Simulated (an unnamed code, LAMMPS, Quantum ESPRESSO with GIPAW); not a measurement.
# Melt-quench, DFT and GIPAW on a model gallosilicate glass, part 3 of 3

LAMMPS, the unnamed code and Quantum ESPRESSO with GIPAW; PBE.

So far. Step 3 (Field gradients): The largest coupling is 22.2 MHz, on Ga6 (Ga[4]).

### 5. Magnetic response

Level of this step: DFT, PBE, plane-wave PAW (pslibrary 1.0.0 recipes), scalar-relativistic, GIPAW shieldings (Quantum ESPRESSO with GIPAW).

Linear response to a magnetic field of long wavelength gives the induced current, and from it the shielding tensor of every atom at once.

File nmr.in:

```
&inputgipaw
  job = 'nmr'
  prefix = 'x'
  tmp_dir = './tmp/'
  restart_mode = 'from_scratch'
  verbosity = 'low'
  q_gipaw = 0.01
  spline_ps = .true.
  conv_threshold = 1.0d-12
  use_nmr_macroscopic_shape = .false.
  pawproj(1) = .true.
  pawproj(2) = .true.
  pawproj(3) = .true.
  pawproj(4) = .true.
  pawproj(5) = .true.
/
```

Launch:

```
$ mpirun -np 4 gipaw.x -in nmr.in > nmr.out
```

Output:

```text
[banner, memory and clock lines left out]
[a note of our patched build left out]

     Parallelizing q-star over 1 images

     IMPORTANT: XC functional enforced from input :
     Exchange-correlation= PBE
                           (   1   4   3   4   0   0   0)
     Any further DFT definition will be discarded
     Please, verify this is what you really want

     In Ga.pbe-dn-kjpaw_psl.1.0.0-gipaw.UPF the largest augmentation function (projectors 3 and 5, L = 1) is 5.5 times
     as large as its charge; the limit is 4.5
     Functions over the limit replaced by smooth ones with the moment of the charge, as in the saved run: 1

     Check: negative core charge=   -0.000001
[...]
projs nearly linearly dependent: l=0  n1,n2= 1, 2  s=  0.99585241
[...]
alpha_pv=     99.6680 eV

     spline_ps is .false., expect some extrapolation errors

     q-space interpolation up to    84.00 Rydberg

     GIPAW job: nmr
     NMR macroscopic correction: no
[...]
Computing the magnetic susceptibility     isolve=0    ethr=  0.1000E-11
     Starting from scratch
     k-point #    1 of     1      pool #  1

     End of magnetic susceptibility calculation

     f-sum rule (1st term):
          -217.4291          0.2977          0.2197
             0.3035       -217.5622          0.1819
             0.2159          0.1896       -217.6861

     f-sum rule (2nd term):
            -6.0313          0.0100          0.0187
             0.0083         -6.0017         -0.0098
             0.0208         -0.0098         -5.9294

     f-sum rule (should be  -223.4009):
          -223.4604          0.3077          0.2384
             0.3118       -223.5639          0.1721
             0.2367          0.1798       -223.6155

[... susceptibilities left out ...]
     Contributions to the NMR chemical shifts: -------------------------------

     Macroscopic shape contribution in ppm:                    0.00
             0.0000          0.0000          0.0000
             0.0000          0.0000          0.0000
             0.0000          0.0000          0.0000

     Core contribution in ppm:

     Atom  1  Si  pos: (  0.815249  0.978244  1.038734)  core sigma:         837.79
     Atom  2  Si  pos: (  0.990159  0.566783  1.112492)  core sigma:         837.79
     Atom  3  Si  pos: (  0.009340  1.240800  0.698402)  core sigma:         837.79
     Atom  4  Si  pos: (  0.502759  0.611194  0.506614)  core sigma:         837.79
     Atom  5  Ga  pos: (  0.275538  0.359040  0.821732)  core sigma:        2363.10
     Atom  6  Ga  pos: (  0.281987  1.000077  0.391279)  core sigma:        2363.10
     Atom  7  K   pos: (  0.279555  0.906861  0.871617)  core sigma:        1193.41
     Atom  8  K   pos: (  0.838297  0.129847  0.156188)  core sigma:        1193.41
     Atom  9  K   pos: (  0.704907  0.208838  0.839091)  core sigma:        1193.41
     Atom 10  K   pos: (  0.448008  0.420028  1.264051)  core sigma:        1193.41
     Atom 11  K   pos: (  0.033553  0.602938  0.550569)  core sigma:        1193.41
     Atom 12  K   pos: (  0.809302  0.694810  0.190232)  core sigma:        1193.41
     Atom 13  Na  pos: (  0.676165  0.639863  0.861228)  core sigma:         377.27
     Atom 14  Na  pos: (  0.490097  1.171794  1.311472)  core sigma:         377.27
     Atom 15  Na  pos: (  0.653084  0.994621  0.593539)  core sigma:         377.27
     Atom 16  Na  pos: (  0.113607  0.042922  1.084935)  core sigma:         377.27
     Atom 17  Na  pos: (  0.277832  0.766334  1.426819)  core sigma:         377.27
     Atom 18  Na  pos: (  0.422626  0.210909  0.432760)  core sigma:         377.27
     Atom 19  O   pos: (  0.471307  0.501934  0.315238)  core sigma:         271.07
     Atom 20  O   pos: (  0.973458  1.107081  0.931918)  core sigma:         271.07
     Atom 21  O   pos: (  0.466228  0.471349  0.686296)  core sigma:         271.07
     Atom 22  O   pos: (  0.058684  0.446977  0.006887)  core sigma:         271.07
[...]
Atom 11  K   pos: (  0.033553  0.602938  0.550569)  Total sigma:        1150.95
[...]
K      11    anisotropy:     87.13    eta:    0.7728
[...]
Atom 12  K   pos: (  0.809302  0.694810  0.190232)  Total sigma:        1146.23
[...]
K      12    anisotropy:     73.86    eta:    0.8894
[...]
Atom 13  Na  pos: (  0.676165  0.639863  0.861228)  Total sigma:         519.45
[...]
Na     13    anisotropy:    -32.56    eta:    0.5132
[...]
Atom 14  Na  pos: (  0.490097  1.171794  1.311472)  Total sigma:         519.17
[...]
Na     14    anisotropy:    -40.36    eta:    0.7129
[...]
Atom 15  Na  pos: (  0.653084  0.994621  0.593539)  Total sigma:         527.79
[...]
Na     15    anisotropy:    -26.37    eta:    0.7039
[...]
Atom 16  Na  pos: (  0.113607  0.042922  1.084935)  Total sigma:         520.92
[...]
Na     16    anisotropy:    -47.94    eta:    0.4266
[...]
Atom 17  Na  pos: (  0.277832  0.766334  1.426819)  Total sigma:         511.06
[...]
Na     17    anisotropy:    -53.89    eta:    0.5573
[...]
Atom 18  Na  pos: (  0.422626  0.210909  0.432760)  Total sigma:         535.55
[...]
Na     18    anisotropy:     31.55    eta:    0.6708
[...]
Atom 19  O   pos: (  0.471307  0.501934  0.315238)  Total sigma:         189.85
[...]
O      19    anisotropy:     64.59    eta:    0.7997
[...]
Atom 20  O   pos: (  0.973458  1.107081  0.931918)  Total sigma:         164.68
[...]
O      20    anisotropy:     61.14    eta:    0.4885
[...]
Atom 21  O   pos: (  0.466228  0.471349  0.686296)  Total sigma:         171.97
[...]
O      21    anisotropy:    -76.08    eta:    0.9359
[...]
Atom 22  O   pos: (  0.058684  0.446977  0.006887)  Total sigma:         175.59
[...]
O      22    anisotropy:     32.09    eta:    0.9418
[...]
Atom 23  O   pos: (  0.146293  0.265255  0.620760)  Total sigma:         181.29
[...]
O      23    anisotropy:     41.87    eta:    0.3721
[...]
Atom 24  O   pos: (  0.363009  0.202735  0.987547)  Total sigma:         178.95
[...]
O      24    anisotropy:    -61.33    eta:    0.7560
[...]
Atom 25  O   pos: (  0.161965  0.923908  0.187997)  Total sigma:         203.94
[...]
O      25    anisotropy:     36.32    eta:    0.7875
[...]
Atom 26  O   pos: (  0.937195  0.789961  1.079733)  Total sigma:         164.78
[...]
O      26    anisotropy:     67.18    eta:    0.2483
[...]
Atom 27  O   pos: (  0.775602  1.085728  1.226907)  Total sigma:         157.33
[...]
O      27    anisotropy:    -55.47    eta:    0.3487
[...]
Atom 28  O   pos: (  0.153251  1.112785  0.586410)  Total sigma:         176.39
[...]
O      28    anisotropy:     66.29    eta:    0.8122
[...]
Atom 29  O   pos: (  0.353961  0.782856  0.526138)  Total sigma:         149.16
[...]
O      29    anisotropy:    -53.90    eta:    0.7069
[...]
Atom 30  O   pos: (  0.708108  0.688357  0.536615)  Total sigma:         160.04
[...]
O      30    anisotropy:    -88.29    eta:    0.8548
[...]
Atom 31  O   pos: (  0.818103  1.255659  0.634807)  Total sigma:         175.54
[...]
O      31    anisotropy:    -77.33    eta:    0.5670
[...]
Atom 32  O   pos: (  0.135274  0.557129  0.907261)  Total sigma:         159.14
[...]
O      32    anisotropy:    -49.18    eta:    0.7684
[...]
Atom 33  O   pos: (  0.638475  0.937926  0.916282)  Total sigma:         187.28
[...]
O      33    anisotropy:     68.00    eta:    0.2472
[...]
Atom 34  O   pos: (  0.801686  0.453676  1.090971)  Total sigma:         162.10
[...]
O      34    anisotropy:     29.79    eta:    0.6120
[...]
Atom 35  O   pos: (  0.474783  1.152930  0.347755)  Total sigma:         171.99
[...]
O      35    anisotropy:    -82.93    eta:    0.6563
[...]
```

This build of gipaw.x prints that it isn't audited and that its numbers are no references by themselves.

The f-sum rule, a check on cutoff and mesh, is missed by at most 0.21 electrons on its diagonal, or 0.006 an atom. Its off-diagonal terms don't vanish on a single k-point.

### 6. Sites, surroundings and shifts

To read the numbers as a spectroscopist would, each atom is sorted by its first and second neighbours.

To turn shieldings into shifts, lines fitted to measured solids are used. 29Si: δ = (307.6 − σ) / 1.246, zero at TMS, fitted to 11 measured sites in Al2Si2O5(OH)4, Al2SiO5, BaSiO3, Li2Si2O5, LiAlSi2O6, Mg3Si4O10(OH)2, Na2Si2O5, SiO2 and SrLi2SiO4 and others, with a scatter of 1.4 ppm (standard error over the points kept); 23Na: δ = (558.5 − σ) / 1.367, zero at aqueous Na+, fitted to 5 measured sites in Na2S, Na2Si2O5, NaCl, NaF and NaOH, with a scatter of 2.9 ppm (standard error over the points kept). Those crystals were relaxed in atoms and cell by the unnamed code on the PAW set used for this model (soft_1). The σ that goes into the lines is σ_iso plus the shape term of a spherical sample, 6.6 ppm here. The silicon line rests on four-coordinate oxides alone.

The shieldings hold no macroscopic shape term. Neighbours count within bond cut-offs, each next neighbour once, also across a shared edge; Qn counts bridges to any network cation, and angles are those at anions between two network cations; modifiers count anions within a fixed reach (Li 2.6, Na and Ca 3.0, Sr 3.2, Ba 3.4, K 3.45 Å to O), and bonds to H stay out of an anion's mean; (×n) marks like atoms. Qn is a tetrahedron with n bridging anions; a number in brackets is a coordination number. C_Q is for 23Na, 17O, 71Ga and 39K.

```tsv
atom	surroundings	further	mean bond (Å)	bridge angle (°)	σ_iso (ppm)	span (ppm)	δ_iso (ppm)	C_Q (MHz)	η_Q
Si1	Q2	next 2 Si	1.652	150	401.5	138.3	-80.7	-	-
Si2	Q2	next 1 Ga, 1 Si	1.659	148	397.0	130.9	-77.1	-	-
Si3	Q3	next 2 Ga, 1 Si	1.648	146	403.2	121.2	-82.0	-	-
Si4	Q2	next 2 Ga	1.662	140	388.4	84.5	-70.2	-	-
Ga5	Ga[4]	next 3 Si	1.873	138	1509	358	-	-19.90	0.42
Ga6	Ga[4]	next 2 Si	1.883	150	1483	379	-	-22.2	0.85
K7	K[6]	-	2.782	-	1172.6	48.8	-	-2.75	0.47
K8	K[4]	-	2.753	-	1173.3	92.0	-	6.45	0.76
K9	K[7]	-	2.889	-	1133.8	64.9	-	-3.07	0.72
K10	K[5]	-	2.828	-	1158.4	32.7	-	3.12	0.94
K11	K[4]	-	2.672	-	1151.0	109.6	-	5.45	0.98
K12	K[6]	-	2.853	-	1146.2	95.8	-	-5.03	0.42
Na13	Na[5]	-	2.429	-	519.4	38.1	23.7	5.64	0.14
Na14	Na[4]	-	2.396	-	519.2	49.9	23.9	4.65	0.55
Na15	Na[5]	-	2.461	-	527.8	32.6	17.6	4.89	0.76
Na16	Na[4]	-	2.367	-	520.9	54.8	22.6	7.20	0.28
Na17	Na[3]	-	2.241	-	511.1	63.9	29.8	8.74	0.16
Na18	Na[5]	-	2.505	-	535.6	38.6	11.9	5.17	0.70
O19	non-bridging Si-O	near 2 K, 2 Na	1.639	-	189.9	-	-	-2.94	0.20
O20	bridging Si-O-Si	near 2 K, 1 Na	1.694	140	164.7	-	-	-5.26	0.31
O21	bridging Ga-O-Si	near 1 K, 2 Na	1.804	142	172.0	-	-	-5.14	0.16
O22	non-bridging Si-O	near 3 K, 1 Na	1.626	-	175.6	-	-	-2.94	0.05
O23	bridging Ga-O-Si	near 1 K, 1 Na	1.775	137	181.3	-	-	-5.03	0.32
O24	non-bridging Ga-O	near 2 K, 2 Na	1.797	-	178.9	-	-	-5.37	0.06
O25	non-bridging Ga-O	near 1 K, 3 Na	1.826	-	203.9	-	-	-4.30	0.23
O26	bridging Si-O-Si	near 2 K, 1 Na	1.693	161	164.8	-	-	-5.88	0.06
O27	non-bridging Si-O	near 2 K, 2 Na	1.622	-	157.3	-	-	-2.95	0.12
O28	bridging Ga-O-Si	near 1 K, 1 Na	1.776	161	176.4	-	-	-5.51	0.09
O29	bridging Ga-O-Si	near 2 K, 1 Na	1.817	139	149.2	-	-	-4.93	0.23
O30	non-bridging Si-O	near 2 K, 2 Na	1.630	-	160.0	-	-	-2.91	0.20
O31	non-bridging Si-O	near 2 K, 1 Na	1.602	-	175.5	-	-	-2.92	0.11
O32	bridging Ga-O-Si	near 2 K	1.787	136	159.1	-	-	-5.19	0.33
O33	non-bridging Si-O	near 2 K, 2 Na	1.611	-	187.3	-	-	-2.83	0.30
O34	non-bridging Si-O	near 3 K, 1 Na	1.626	-	162.1	-	-	-2.80	0.13
O35	non-bridging Ga-O	near 2 K, 3 Na	1.840	-	172.0	-	-	-4.21	0.10
```

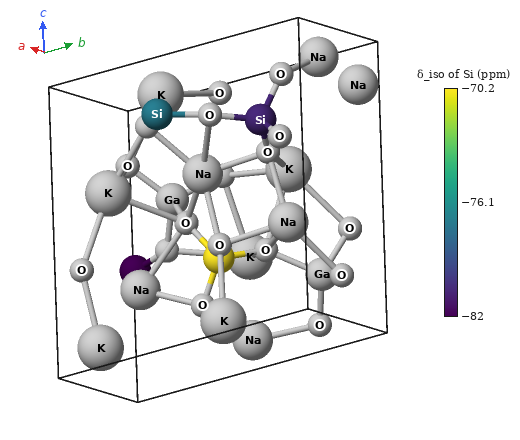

The Si atoms coloured by δ_iso. Bonds to atoms that aren't drawn are left out.

Gathered by surroundings (P_Q = |C_Q| (1 + η²/3)^½):

```tsv
nucleus	surroundings	atoms	scale	mean (ppm)	range (ppm)	mean P_Q (MHz)
29Si	Q2	3	δ_iso	-76.0	-80.7 to -70.2	-
29Si	Q3	1	δ_iso	-82.0	-	-
23Na	Na[3]	1	δ_iso	29.8	-	8.78
23Na	Na[4]	2	δ_iso	23.2	22.6 to 23.9	6.08
23Na	Na[5]	3	δ_iso	17.7	11.9 to 23.7	5.53
17O	bridging Si-O-Si	2	σ_iso	164.7	164.7 to 164.8	5.61
17O	bridging Ga-O-Si	5	σ_iso	167.6	149.2 to 181.3	5.21
17O	non-bridging Si-O	7	σ_iso	172.5	157.3 to 189.9	2.91
17O	non-bridging Ga-O	3	σ_iso	185.0	172.0 to 203.9	4.64
71Ga	Ga[4]	2	σ_iso	1496	1483 to 1509	22.58
39K	K[7]	1	σ_iso	1133.8	-	3.32
39K	K[5]	1	σ_iso	1158.4	-	3.55
39K	K[6]	2	σ_iso	1159.4	1146.2 to 1172.6	4.01
39K	K[4]	2	σ_iso	1162.1	1151.0 to 1173.3	6.64
```

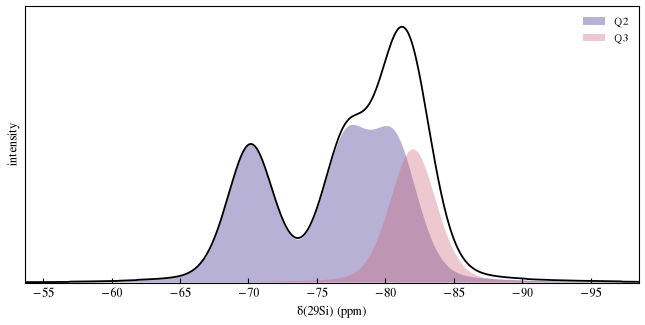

Simulated spectrum: 29Si MAS at 25 kHz, 16.4 T (138.8 MHz), lines broadened by 4 ppm; rigid lattice, with dipolar and J couplings left out. Well-separated maxima, weaker and overlapping ones left out (ppm: height): -70.2: 0.54, -81.2: 1.00.

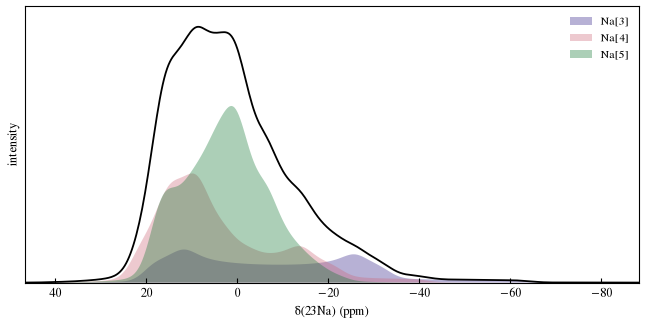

Simulated spectrum: 23Na fast MAS, 20 T (225.4 MHz), central transition to second order, lines broadened by 5 ppm; rigid lattice, with dipolar and J couplings and satellite transitions left out. Well-separated maxima, weaker and overlapping ones left out (ppm: height): 8.7: 1.00.

### 7. Results

| Property | Result |
| --- | --- |
| non-bridging anions per network cation | 1.67 |
| 29Si in Q2 | 3 atoms, mean δ_iso -76.0 ppm |
| 29Si in Q3 | 1 atom, mean δ_iso -82.0 ppm |
| 23Na, Na with 3 neighbours | 1 atom, mean δ_iso 29.8 ppm, mean P_Q 8.78 MHz |
| 23Na, Na with 4 neighbours | 2 atoms, mean δ_iso 23.2 ppm, mean P_Q 6.08 MHz |
| 23Na, Na with 5 neighbours | 3 atoms, mean δ_iso 17.7 ppm, mean P_Q 5.53 MHz |
| 17O, bridging Si-O-Si | 2 atoms, mean σ_iso 164.7 ppm, mean P_Q 5.61 MHz |
| 17O, bridging Ga-O-Si | 5 atoms, mean σ_iso 167.6 ppm, mean P_Q 5.21 MHz |
| 17O, non-bridging Si-O | 7 atoms, mean σ_iso 172.5 ppm, mean P_Q 2.91 MHz |
| 17O, non-bridging Ga-O | 3 atoms, mean σ_iso 185.0 ppm, mean P_Q 4.64 MHz |
| 71Ga, Ga with 4 neighbours | 2 atoms, mean σ_iso 1496 ppm, mean P_Q 22.58 MHz |
| 39K, K with 7 neighbours | 1 atom, mean σ_iso 1133.8 ppm, mean P_Q 3.32 MHz |
| 39K, K with 5 neighbours | 1 atom, mean σ_iso 1158.4 ppm, mean P_Q 3.55 MHz |
| 39K, K with 6 neighbours | 2 atoms, mean σ_iso 1159.4 ppm, mean P_Q 4.01 MHz |
| 39K, K with 4 neighbours | 2 atoms, mean σ_iso 1162.1 ppm, mean P_Q 6.64 MHz |

In words: The 35 atoms fall into 14 classes of surroundings; 29Si covers δ_iso -82.0 to -70.2 ppm over Q2 and Q3. The mean 29Si shift falls with the number of bridging anions, by 6 ppm per bridge from Q2 to Q3, the order on which Qn assignments rest, though the sites also differ in their next neighbours, which move the shift too. The 23Na shift falls as the mean bond lengthens (correlation -0.91 over 6 atoms). Non-bridging oxygens have smaller couplings than bridging ones (mean P_Q 3.4 against 5.3 MHz), as their bonds to the modifiers are more ionic. The 39K classes overlap, and bond length explains only part of their spread (correlation with the shift (read from the shieldings) +0.48 over 6 atoms). The cell grew by 11.7 % in volume. A cell this small, quenched at 50 K/ps, samples local units but gives no reliable shares of them. Strain and the lack of motion tend to raise the couplings of tetrahedral and modifier sites above measured ones. The swapped cations sit on sites inherited from the quenched model, so the network has not adjusted to them beyond a local relaxation. In tests on four oxide crystals this set-up gave field gradients 4 to 9 % above those of a second PAW code at oxygen, and 6 % below at Al in corundum. The response used a single k-point, (¼, ¼, ¼). In tests on three oxide cells of about 25 atoms that left errors of 1 to 3.5 ppm on Si and Al, under 1 ppm on B, Li and H and 5 to 12 ppm on O (r.m.s., against a shifted 2×2×2 mesh); other nuclei were not tested. Spans missed by up to 10 ppm on Si and Al and by tens of ppm on O, so none are given for anions.

[Banner, clock, file and message-heading lines were taken out of the pw.x and gipaw.x logs.]

[Logs are printed without paths, hosts, clocks, repeated set-up lines and the standing remarks that a program may print on its own settings, such as how far it seeks lower states.]

[Hosts, paths, dates, database ids (printed as entryN), source tags and the programs' standing remarks are cut or masked in the printed files.]

[Where a shifted k mesh is named, it is that of the shielding runs; field gradients and relaxations by the unnamed code can have run on the unshifted mesh.]

[This study's Quantum ESPRESSO runs used a patched development version (8.0dev).]
